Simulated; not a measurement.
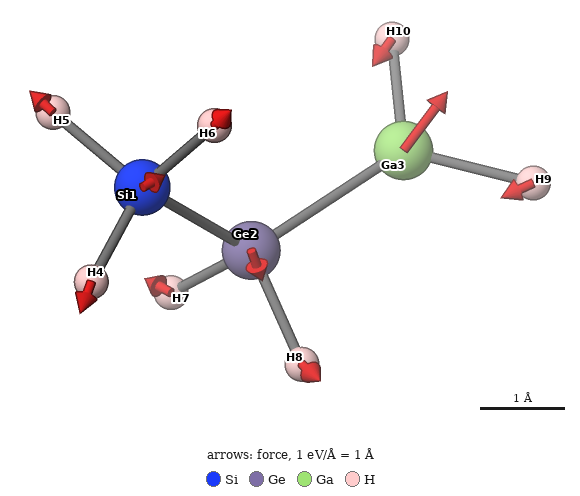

Starting geometry of GaGeSiH7 with the computed forces as red arrows. The picture is a ball-and-stick view, seen from a free direction.

The start comes from GFN2-xTB.

All numbers below come from RKS PBE0-D4/def2-TZVP. (force threshold 0.005 eV/Å; at most 150 steps)

> What follows when this structure is relaxed?

It isn't relaxed: the largest force vector, on Ga3, is 0.89 eV/Å. The final displacements have little in common with the starting forces (cosine between the two patterns 0.14). After 20 accepted moves (21 points after the start) the energy has fallen by 17.9 kJ/mol. Largest force component: 0.55 eV/Å at the start, 0.0022 eV/Å at the end. The line search rejected the trial step at point 9 of the run, counted from 0. H9 moves most after the best rigid fit: 0.74 Å. By element the largest moves are H 0.74 Å, Ge 0.27 Å, Si 0.20 Å, Ga 0.19 Å. Some distances before and after: Ga3–H10 1.603 → 1.571 Å, Si1–H4 1.463 → 1.487 Å, Si1–H6 1.467 → 1.488 Å, Si1–Ge2 2.368 → 2.384 Å. Among the angles between lasting bonds that change: Si1–Ge2–Ga3 127.3° → 110.3°, H7–Ge2–H8 97.2° → 107.3°, H9–Ga3–H10 109.7° → 119.5°. Among other motions, groups turn about Si1–Ge2 by about 20°, Ge2–Ga3 by about 20°.

Timing: the PBE0-D4/def2-TZVP relaxation behind this (10 atoms in its input) took 21 s (wall time) on one NVIDIA H100 GPU, with 2 threads of AMD EPYC 7R13. Launch command: `dft run in.yaml --threads 2 --pin off --events-out ev --progress --plain --max-ram 31744MiB --backend cuda --devices 0, --max-vram 18GiB`. The host and GPU were shared, so the time is rough. The program was a development build.
